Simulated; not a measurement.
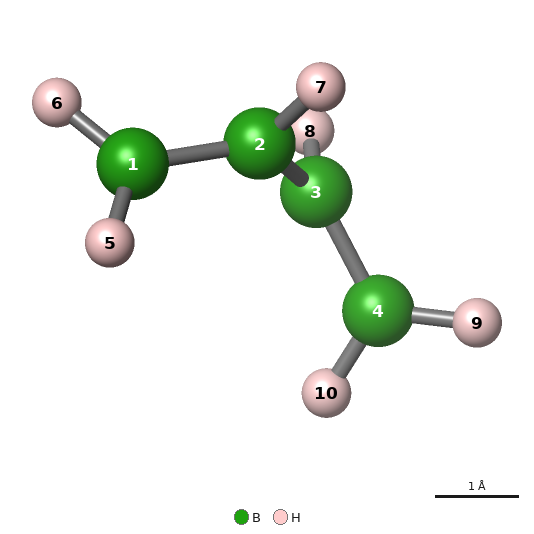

Atoms carry their numbers in the input. The geometry was computed by an optimisation with PBE-D4/def2-SVP. No frequency run is at hand to confirm it as a minimum.

Estimate the angles B1–B2–B3, B3–B2–H7, B1–B2–H7, B2–B1–H6, B2–B1–H5.

| angle | degrees |
| --- | --- |
| B1–B2–B3 | 126.7 |
| B3–B2–H7 | 114.8 |
| B1–B2–H7 | 118.5 |
| B2–B1–H6 | 122.7 |
| B2–B1–H5 | 120.6 |

A run of the calculation behind this (10 atoms in its input) took 16 s on 2 threads of Arm Neoverse V2. The host was shared, and the program was a development build.
